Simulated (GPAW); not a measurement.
# 1T-ZrSe2 monolayer in an electric field, part 2 of 2

Wanted: the out-of-plane polarisability of 1T-ZrSe2 monolayer.

GPAW 26.7.0; GPAW, PAW setups; layer in a repeated cell with vacuum, relaxation of atoms and in-plane cell (the session's first sound run).

So far. Step 8 (In a field): The dipole is now 0.0360 e Å, against 5.2e-4 in the run without a field. Step 9 (Field on): The dipole is now 0.0721 e Å, against 5.2e-4 in the run without a field.

## (10) Field on

Level of this step: GPAW, PAW setups; slab in vacuum (GPAW).

The input, run.py:

```python
import json
import numpy as np
from ase import Atoms
from gpaw import GPAW, PW
from gpaw.external import ConstantElectricField

slab = Atoms(
    ['Se', 'Zr', 'Se'],
    positions=[
        [1.89804, 1.09584, 9.00000],
        [0.00000, -0.00000, 10.58106],
        [-0.00000, 2.19166, 12.16214]],
    cell=[[3.79607, -0.0, 0.0], [-1.89804, 3.2875, 0.0], [0.0, 0.0, 21.1621]],
    pbc=[True, True, False])

slab.calc = GPAW(mode=PW(400), xc='PBE', kpts={'size': (9, 9, 1), 'gamma': True},
                 occupations={'name': 'fermi-dirac', 'width': 0.05}, nbands='160%',
                 convergence={'density': 1e-05}, maxiter=200,
                 poissonsolver={'dipolelayer': 'xy'},
                 external=ConstantElectricField(0.3, [0, 0, 1]),
                 symmetry={'tolerance': 1e-3}, txt='slab.txt')
result = {}
energy = slab.get_potential_energy()
fermi = slab.calc.get_fermi_level()
v = slab.calc.get_electrostatic_potential().mean((0, 1)) - fermi
n = slab.calc.get_pseudo_density().mean((0, 1))
L = slab.cell[2, 2]
z = np.arange(len(v)) * L / len(v)
low, high = slab.positions[:, 2].min(), slab.positions[:, 2].max()
below, above = np.interp([low - 6.8, high + 6.8], z, v)
slopes = [np.interp(x, z, np.gradient(v, z)) for x in (low - 6.8, high + 6.8)]
eps = np.array([[slab.calc.get_eigenvalues(k, s) for k in range(len(slab.calc.get_ibz_k_points()))]
                for s in range(slab.calc.get_number_of_spins())]) - fermi
top, bottom = eps[eps < 0].max(), eps[eps > 0].min()
dipole = slab.get_dipole_moment()[2]
print(f'energy {energy:.4f} eV, Fermi level {fermi:.4f} eV, dipole {dipole:.5f} e A')
print(f'potential 6.8 A off the faces, from the Fermi level: lower {below:.4f} eV, upper {above:.4f} eV')
print(f'slope of the potential there: lower {slopes[0]:.5f}, upper {slopes[1]:.5f} eV/A')
print(f'nearest levels on the mesh: {top:.4f} and {bottom:.4f} eV')
print('magnetic moment', round(slab.get_magnetic_moment(), 3))
result.update(energy=energy, fermi=fermi, dipole=dipole, below=below, above=above, slopes=slopes, edges=[top, bottom],
              z=z.tolist(), v=v.tolist(), n=n.tolist(), positions=slab.positions.tolist(),
              forces=slab.get_forces(apply_constraint=False).tolist(), moments=slab.get_magnetic_moments().tolist())
json.dump(result, open('result.json', 'w'))
```

Run with:

```sh
OMP_NUM_THREADS=1 OPENBLAS_NUM_THREADS=1 python run.py
```

The log of the run:

```text
energy -18.4105 eV, Fermi level -2.1225 eV, dipole 0.10815 e A
potential 6.8 A off the faces, from the Fermi level: lower 6.1827 eV, upper 4.6146 eV
slope of the potential there: lower -0.00002, upper 0.00002 eV/A
nearest levels on the mesh: -0.2325 and 0.2902 eV
magnetic moment 0.0
```

Elapsed: 61 s, on 1 thread of Arm Neoverse V2, shared host; peak memory 0.29 GiB.

The dipole is now 0.108 e Å, against 5.2e-4 in the run without a field.

## (11) The series

The members are put on one axis.

This step: induced dipole against applied field (GPAW 26.7.0).

Dipole along the normal against field:

| field (V/Å) | dipole along the normal (e·Å) |
| --- | --- |
| -0.200 | -0.0721 |
| -0.100 | -0.0360 |
| -0.050 | -0.0180 |
| 0.000 | 5.2e-4 |
| 0.050 | 0.0180 |
| 0.100 | 0.0360 |
| 0.200 | 0.0721 |
| 0.300 | 0.108 |

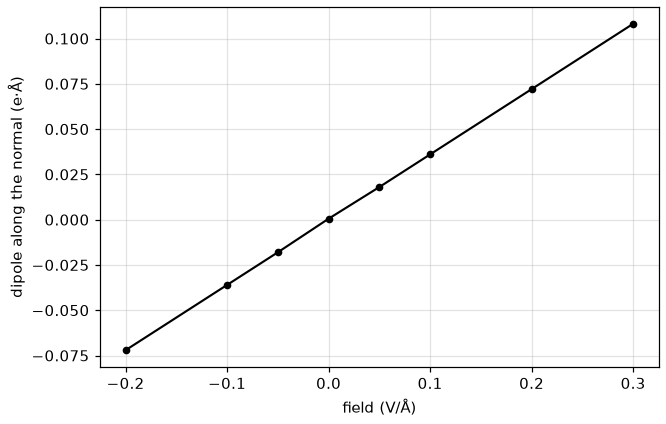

Dipole along the normal, plotted against field.

## (12) A changed run

One more run, with changed settings.

This step: GPAW, PAW setups; slab in vacuum (GPAW 26.7.0).

run.py, as its differences from that of step 10:

```diff
@@ -4,3 +4,2 @@
 from gpaw import GPAW, PW
-from gpaw.external import ConstantElectricField
 
@@ -15,7 +14,6 @@
 
-slab.calc = GPAW(mode=PW(400), xc='PBE', kpts={'size': (9, 9, 1), 'gamma': True},
+slab.calc = GPAW(mode=PW(400), xc='PBE', kpts={'size': (1, 1, 1), 'gamma': True},
                  occupations={'name': 'fermi-dirac', 'width': 0.05}, nbands='160%',
-                 convergence={'density': 1e-05}, maxiter=200,
+                 convergence={'density': 1e-05}, maxiter=50,
                  poissonsolver={'dipolelayer': 'xy'},
-                 external=ConstantElectricField(0.3, [0, 0, 1]),
                  symmetry={'tolerance': 1e-3}, txt='slab.txt')
```

The log of the run:

```text
energy -11.0165 eV, Fermi level -1.9775 eV, dipole 0.00052 e A
potential 6.8 A off the faces, from the Fermi level: lower 5.4846 eV, upper 5.4793 eV
slope of the potential there: lower -0.00002, upper 0.00002 eV/A
nearest levels on the mesh: -0.4564 and 0.4560 eV
magnetic moment 0.0
```

Elapsed: 3.3 s, on 1 thread; peak memory 0.17 GiB.

The run finished. A setting was moved off its sound value on purpose, so it serves as a test and not as the result.

The fault put into the input: one k-point (kpts = [1, 1]).

Side by side:

| quantity | this run | sound run | difference |
| --- | --- | --- | --- |
| upper work function (eV) | 5.4793 | 5.3906 | 0.0888 |
| lower work function (eV) | 5.4846 | 5.3959 | 0.0888 |
| upper ionisation energy (eV) | 5.9357 | 5.6229 | 0.313 |

The two runs differ clearly in the upper ionisation energy: 5.94 eV against 5.62 eV.

## (13) Summary of results

| Quantity | Value |
| --- | --- |
| work function, upper and lower face (Fermi level placed in the gap by the smearing) | 5.391 and 5.396 eV |
| ionisation energy from the upper face (highest filled level on the mesh) | 5.62 eV |
| electron affinity from the upper face (lowest empty Kohn-Sham level on the mesh) | 5.10 eV |
| dipole along the normal | 5.2e-4 e Å, near the numerical noise |
| induced dipole per field | 0.360 e Å per V/Å |
| out-of-plane polarisability per area, α/(ε0 A) | 5.23 Å |

The field induces 0.360 e Å per V/Å, a polarisable thickness α/(ε0 A) of 5.23 Å beside 3.16 Å between the outermost nuclei. A perfect conductor would give the distance between its two image planes; a dielectric of thickness t gives t(1 - 1/ε). The levels nearest the Fermi level on the mesh lie 0.522 eV apart, so the slab is gapped there: the smearing puts the Fermi level inside the gap, and from either face the ionisation energy is the work function plus 0.23 eV. Both are Kohn-Sham levels on the mesh, and semilocal gaps are too small, so the affinity tends to come out too large and the ionisation energy too small. The induced dipole is linear in the field over this range. The small printed dipole stands for a step of -7.6 meV from the lower to the upper face, and the probes find -5.3 meV; values this small are near the numerical noise of both. The layer's cell and atoms come from the relaxation; spin-orbit coupling and temperature are left out.

[Logs are printed without paths, hosts, clocks, repeated set-up lines and the standing remarks that a program may print on its own settings, such as how far it seeks lower states.]

[Hosts, paths, dates, database ids (printed as entryN), source tags and the programs' standing remarks are cut or masked in the printed files.]
